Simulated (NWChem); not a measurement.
# Polarizability calculation of C2H7N

The run: polarizability calculation of C2H7N. Method and program: HF/6-31G*, RHF (NWChem 7.3.0).

The geometry comes from this level: PBE0-D4/def2-TZVP.

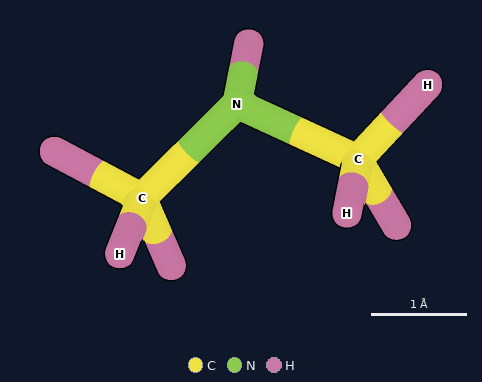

Figure 1. The structure (stick view, seen at a tilt).

## The input
```
start mymol
title "C2H7N hf"
memory total 2200 mb

geometry units angstroms noautosym nocenter noautoz
   C     -0.856700     0.407300    -0.748800
   N     -0.459900    -0.174400     0.512500
   C      0.945800    -0.503900     0.558500
   H     -1.910600     0.690500    -0.714000
   H     -0.740700    -0.334800    -1.544500
   H     -0.268400     1.295100    -1.038900
   H     -0.689100     0.456900     1.268600
   H      1.158300    -1.294800    -0.167100
   H      1.207400    -0.885700     1.547500
   H      1.613700     0.343700     0.326200
end

basis spherical bse
   C library 6-31G*
   N library 6-31G*
   H library 6-31G*
end

scf
   thresh 1e-08
   maxiter 80
   noprint "final vectors analysis"
end

property
   response 1 0
end

task scf property
```

Hardware: 1 thread of AMD EPYC (Zen 3), 192 GiB of memory available, shared host.

Launched with:
```bash
nwchem mymol.nw > mymol.out
```

## The program's output
```
Northwest Computational Chemistry Package (NWChem) 7.3.0
             --------------------------------------------------------

           Job information
           ---------------

    nwchem branch   = 7.3.0
    use scalapack   = T
    input           = mymol.nw
    prefix          = mymol.
    data base       = ./mymol.db
    status          = startup
    nproc           =        1

           Memory information
           ------------------

    heap     =     72089594 doubles =      550.0 Mbytes
    stack    =     72089599 doubles =      550.0 Mbytes
    global   =    144179200 doubles =     1100.0 Mbytes (distinct from heap & stack)
    total    =    288358393 doubles =     2200.0 Mbytes
    verify   = yes
    hardfail = no

           Directory information
           ---------------------

  0 permanent = .
  0 scratch   = .

                                NWChem Input Module
                                -------------------

                                     C2H7N hf
                                     --------

 Scaling coordinates for geometry "geometry" by  1.889725989
 (inverse scale =  0.529177249)

                             Geometry "geometry" -> ""
                             -------------------------

 Output coordinates in angstroms (scale by  1.889725989 to convert to a.u.)

  No.       Tag          Charge          X              Y              Z
 ---- ---------------- ---------- -------------- -------------- --------------
    1 C                    6.0000    -0.85670000     0.40730000    -0.74880000
    2 N                    7.0000    -0.45990000    -0.17440000     0.51250000
    3 C                    6.0000     0.94580000    -0.50390000     0.55850000
    4 H                    1.0000    -1.91060000     0.69050000    -0.71400000
    5 H                    1.0000    -0.74070000    -0.33480000    -1.54450000
    6 H                    1.0000    -0.26840000     1.29510000    -1.03890000
    7 H                    1.0000    -0.68910000     0.45690000     1.26860000
    8 H                    1.0000     1.15830000    -1.29480000    -0.16710000
    9 H                    1.0000     1.20740000    -0.88570000     1.54750000
   10 H                    1.0000     1.61370000     0.34370000     0.32620000

      Atomic Mass
      -----------

      C                 12.000000
      N                 14.003070
      H                  1.007825

 Effective nuclear repulsion energy (a.u.)      84.5200652989

            Nuclear Dipole moment (a.u.)
            ----------------------------
        X                 Y               Z
 ---------------- ---------------- ----------------
    -4.3730149102    -2.8903358995     4.0128331367

            XYZ format geometry
            -------------------
    10
 geometry
 C                    -0.85670000     0.40730000    -0.74880000
 N                    -0.45990000    -0.17440000     0.51250000
 C                     0.94580000    -0.50390000     0.55850000
 H                    -1.91060000     0.69050000    -0.71400000
 H                    -0.74070000    -0.33480000    -1.54450000
 H                    -0.26840000     1.29510000    -1.03890000
 H                    -0.68910000     0.45690000     1.26860000
 H                     1.15830000    -1.29480000    -0.16710000
 H                     1.20740000    -0.88570000     1.54750000
 H                     1.61370000     0.34370000     0.32620000

 ==============================================================================
                                internuclear distances
 ------------------------------------------------------------------------------
       center one      |      center two      | atomic units |  angstroms
 ------------------------------------------------------------------------------
    2 N                |   1 C                |     2.72979  |     1.44454
    3 C                |   2 N                |     2.72977  |     1.44453
    4 H                |   1 C                |     2.06328  |     1.09184
    5 H                |   1 C                |     2.06777  |     1.09422
    6 H                |   1 C                |     2.08594  |     1.10383
    7 H                |   2 N                |     1.91111  |     1.01132
    8 H                |   3 C                |     2.06765  |     1.09415
    9 H                |   3 C                |     2.06346  |     1.09194
   10 H                |   3 C                |     2.08597  |     1.10385
 ------------------------------------------------------------------------------
                         number of included internuclear distances:          9
 ==============================================================================

 ==============================================================================
                                 internuclear angles
 ------------------------------------------------------------------------------
        center 1       |       center 2       |       center 3       |  degrees
 ------------------------------------------------------------------------------
    2 N                |   1 C                |   4 H                |   109.98
    2 N                |   1 C                |   5 H                |   109.43
    2 N                |   1 C                |   6 H                |   114.01
    4 H                |   1 C                |   5 H                |   107.54
    4 H                |   1 C                |   6 H                |   108.31
    5 H                |   1 C                |   6 H                |   107.33
    1 C                |   2 N                |   3 C                |   112.77
    1 C                |   2 N                |   7 H                |   109.83
    3 C                |   2 N                |   7 H                |   109.82
    2 N                |   3 C                |   8 H                |   109.44
    2 N                |   3 C                |   9 H                |   109.98
    2 N                |   3 C                |  10 H                |   114.01
    8 H                |   3 C                |   9 H                |   107.54
    8 H                |   3 C                |  10 H                |   107.34
    9 H                |   3 C                |  10 H                |   108.31
 ------------------------------------------------------------------------------
                            number of included internuclear angles:         15
 ==============================================================================

                      Basis "ao basis" -> "" (spherical)
                      -----
  [basis functions not shown]

 Summary of "ao basis" -> "" (spherical)
 ------------------------------------------------------------------------------
       Tag                 Description            Shells   Functions and Types
 ---------------- ------------------------------  ------  ---------------------
 C                           6-31G*                  6       14   3s2p1d
 N                           6-31G*                  6       14   3s2p1d
 H                           6-31G*                  2        2   2s

                              NWChem Property Module
                              ----------------------

                                     C2H7N hf

                                 NWChem SCF Module
                                 -----------------

                                     C2H7N hf

  ao basis        = "ao basis"
  functions       =    56
  atoms           =    10
  closed shells   =    13
  open shells     =     0
  charge          =   0.00
  wavefunction    = RHF
  input vectors   = atomic
  output vectors  = ./mymol.movecs
  use symmetry    = F
  symmetry adapt  = F

 Summary of "ao basis" -> "ao basis" (spherical)
 ------------------------------------------------------------------------------
       Tag                 Description            Shells   Functions and Types
 ---------------- ------------------------------  ------  ---------------------
 C                           6-31G*                  6       14   3s2p1d
 N                           6-31G*                  6       14   3s2p1d
 H                           6-31G*                  2        2   2s

 Forming initial guess at       0.1s

      Superposition of Atomic Density Guess
      -------------------------------------

 Sum of atomic energies:        -133.10187420

      Non-variational initial energy
      ------------------------------

 Total energy =    -135.093653
 1-e energy   =    -345.077445
 2-e energy   =     125.463727
 HOMO         =      -0.272673
 LUMO         =       0.131237

 Starting SCF solution at       0.4s

 ----------------------------------------------
         Quadratically convergent ROHF

 Convergence threshold     :          1.000E-08
 Maximum no. of iterations :           80
 Final Fock-matrix accuracy:          1.000E-10
 ----------------------------------------------

              iter       energy          gnorm     gmax       time
             ----- ------------------- --------- --------- --------
                 1     -134.2026341267  6.70D-01  1.55D-01      0.9
                 2     -134.2343362798  2.09D-01  5.18D-02      1.4
                 3     -134.2375718669  8.18D-03  1.99D-03      2.3
                 4     -134.2375822466  5.97D-05  2.02D-05      3.7
                 5     -134.2375822471  9.23D-10  1.89D-10      6.3

       Final RHF  results
       ------------------

         Total SCF energy =   -134.237582247068
      One-electron energy =   -347.949876110947
      Two-electron energy =    129.192228564955
 Nuclear repulsion energy =     84.520065298924

        Time for solution =      6.0s

             Final eigenvalues
             -----------------

              1
    1  -15.5378
    2  -11.2361
    3  -11.2360
    4   -1.2006
    5   -0.9450
    6   -0.8511
    7   -0.6612
    8   -0.6115
    9   -0.5912
   10   -0.5355
   11   -0.5090
   12   -0.5050
   13   -0.3626
   14    0.2290
   15    0.2794
   16    0.2987
   17    0.3092
   18    0.3213
   19    0.3469
   20    0.3505
   21    0.3831
   22    0.4538
   23    0.7306

 center of mass
 --------------
 x =  -0.20958726 y =  -0.13958955 z =   0.19159249

 moments of inertia (a.u.)
 ------------------
         114.895965960028          46.173404172619         -54.955744186672
          46.173404172619         192.983376515002          34.814304282314
         -54.955744186672          34.814304282314         151.732238145531

  Mulliken analysis of the total density
  --------------------------------------

    Atom       Charge   Shell Charges
 -----------   ------   -------------------------------------------------------
    1 C    6     6.29   2.00  0.65  2.02  0.62  0.94  0.07
    2 N    7     7.69   2.00  0.75  2.46  0.88  1.56  0.04
    3 C    6     6.29   2.00  0.65  2.02  0.62  0.94  0.07
    4 H    1     0.83   0.53  0.30
    5 H    1     0.83   0.53  0.30
    6 H    1     0.87   0.53  0.34
    7 H    1     0.66   0.51  0.15
    8 H    1     0.83   0.53  0.30
    9 H    1     0.83   0.53  0.30
   10 H    1     0.87   0.53  0.34

       Multipole analysis of the density wrt the origin
       ------------------------------------------------

     L   x y z        total         open         nuclear
     -   - - -        -----         ----         -------
     0   0 0 0     -0.000000      0.000000     26.000000

     1   1 0 0      0.193614      0.000000     -4.373015
     1   0 1 0      0.402624      0.000000     -2.890336
     1   0 0 1      0.013634      0.000000      4.012833

     2   2 0 0    -15.645844      0.000000     76.423700
     2   1 1 0     -1.358891      0.000000    -29.068318
     2   1 0 1      0.427742      0.000000     33.862913
     2   0 2 0    -15.970835      0.000000     27.803531
     2   0 1 1      0.951975      0.000000    -21.169503
     2   0 0 2    -14.575030      0.000000     54.235026

 *** CALLING NEW AORESP DRIVER FOR CLOSED AND OPEN SHELLS ***
 Entering AOResponse driver routine

          ****************
          *** RESPONSE ***
          ****************

          -----------------------------------------------
          Solving response equations for perturbing field
          -----------------------------------------------

 number of frequencies:     1
 frequency in a.u.:  0.0000000E+00
 Perturbing field: electric
 Using El. Dipole Length Gauge

 Setting up CPKS with frequency omega =      0.00000000 a.u.

 STATIC response

                                NWChem CPHF Module
                                ------------------

  scftype          =     RHF
  nclosed          =       13
  nopen            =        0
  variables        =      559
  # of vectors     =        3
  tolerance        = 0.10D-03
  level shift      = 0.00D+00
  max iterations   =       50
  max subspace     =       30

 SCF residual:    9.2327772753580493E-010

Iterative solution of linear equations
  No. of variables      559
  No. of equations        3
  Maximum subspace       30
        Iterations       50
       Convergence  1.0D-04
        Start time      6.7

   iter   nsub   residual    time
   ----  ------  --------  ---------
     1      3    8.45D-01       7.2
     2      6    2.92D-01       7.8
     3      9    7.39D-02       8.3
     4     12    1.22D-02       8.8
     5     15    3.06D-03       9.3
     6     18    6.19D-04       9.9
     7     21    9.50D-05      10.4

 Electric Dipole Response Matrix (nonzero elements):

              1        2        3
    1   29.5165  -2.0323   1.4997
    2   -2.0323  26.9248  -0.4789
    3    1.4997  -0.4789  29.2323

 ------------------------------------------
 average:        28.55787 + I       0.00000

 DFT Linear Response polarizability / au
 Frequency  =       0.0000000 / au
 Wavelength = -999999.0000000 / nm
              X              Y              Z
 -----------------------------------------------
 X      29.5165367     -2.0323236      1.4997231
 Y      -2.0323300     26.9248027     -0.4788729
 Z       1.4997186     -0.4788817     29.2322632
 -----------------------------------------------
 Eigenvalues =      31.6323506     25.7797104     28.2615416
 Isotropic   =      28.5578675
 Anisotropic =       5.0879876
 -----------------------------------------------

 Magnetic Dipole Response Matrix (nonzero elements):
 Optical rotation tensor Beta

 *** static G'=0. Use GPRIME input with finite omega
 *** or better ORBETA without GPRIME for small or zero freq.

 zero matrix

 ------------------------------------------
 average:         0.00000 + I       0.00000

 Exiting AOResponse driver routine

 Task  times  cpu:       10.4s     wall:       10.4s
 Total times  cpu:       10.5s     wall:       10.5s
```

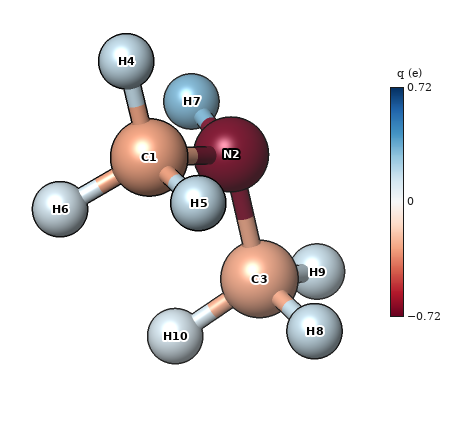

Figure 2. Mulliken charges, as the colour of each atom (ball-and-stick view, seen at a tilt; atoms are numbered from 1 in the order of the input). By element: C −0.29, N −0.69 and H +0.13 to +0.34 e.

## Summary

```json
{"quantity": "outcome", "value": "converged"}
{"quantity": "total energy", "value": "−134.237582 hartree"}
{"quantity": "basis functions", "value": "56"}
{"quantity": "dipole moment", "value": "1.14 D"}
{"quantity": "wall time", "value": "11 s"}
{"quantity": "peak memory", "value": "0.098 GiB"}
```
